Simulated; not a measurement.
# In₂S₂ 5 layers from above and from the side

In₂S₂ 5 layers; a = 3.881 Å in the plane. This is the relaxed structure, by PBE with D3(BJ) dispersion.

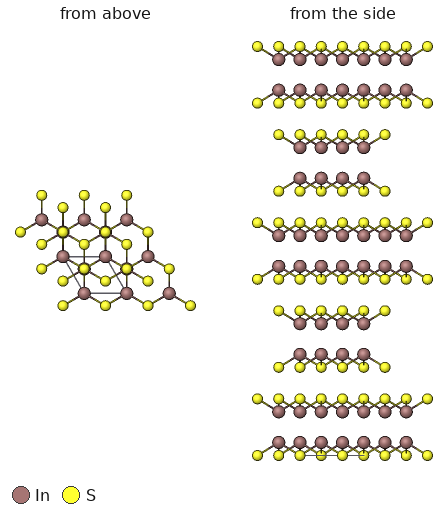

Ten layers lie on one another. The gap between them, from the highest nuclei of one to the lowest of the next, measures 2.80 or 2.88 Å, and no bonds cross it. Atoms on its two sides lie straight above one another. Each In has three S neighbours, 2.53–2.54 Å away.

Cost of the run (cell relaxation, PBE-D3(BJ), InS, 20 atoms, k-mesh 12×12×1, cutoff 420 eV): 36 min of wall time on 4 threads of Arm Neoverse N1, shared host.
